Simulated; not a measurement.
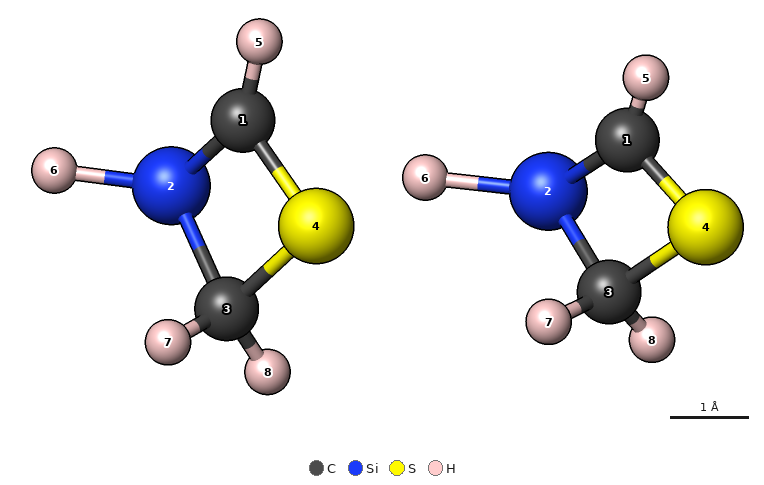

Two geometries of C2H4SSi, drawn at one scale. One is the start of a relaxation, the other its converged end. The picture is a ball-and-stick view, seen at a tilt.

Computed with an electronic-structure code, RKS PBE-D4/def2-SVP. Settings: force threshold 0.03 eV/Å; at most 250 steps.

### Which geometry has the lower energy?

The left one is the relaxed one. It is one of the separated reactants of a reaction. Over 7 geometry steps the energy falls by 3.452 eV. The largest force component goes from 8.3 to 0.014 eV/Å. H5 moves most after the best rigid fit: 0.47 Å. Largest moves by element: H 0.47 Å, C 0.25 Å, S 0.11 Å, Si 0.10 Å. Near-neighbour distances that change, for instance: C1–C3 1.997 → 2.462 Å, C1–H5 0.909 → 1.102 Å, Si2–C3 1.777 → 1.953 Å, C1–S4 1.622 → 1.743 Å. Bond angles that change, for instance: C1–S4–C3 71.8° → 86.9°, Si2–C3–S4 104.5° → 90.0°, Si2–C1–S4 111.9° → 98.3°. Cost: 14 s on 2 threads of Arm Neoverse V1, with other jobs on the host.
